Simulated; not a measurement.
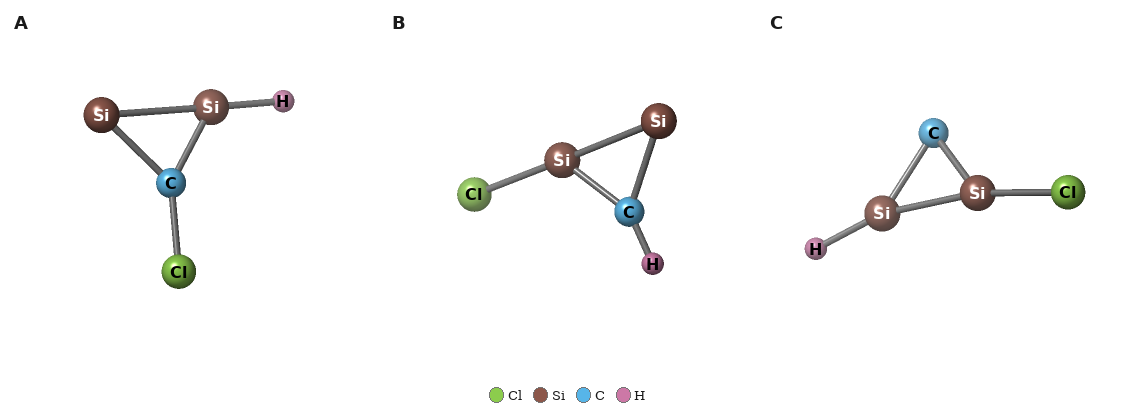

3 stationary structures of one formula. Geometries: PBE0-D4/def2-TZVP. Electronic energies: RHF-CCSD(T) (frozen core)/def2-TZVPP, without zero-point energy. No frequency run is at hand to confirm each as a minimum.

**Which is lowest in energy, and by how much?**

B is lowest (Cs); A lies 36.3 kcal/mol above it (Cs), C lies 59.5 kcal/mol above it (Cs).

Cost: 3 timed runs behind this (CCSD(T)/def2-TZVPP; inputs of 5 atoms) took 24 to 30 s of wall time each, on 2 threads of Arm Neoverse V1. The hosts were shared, and the program was a development build.
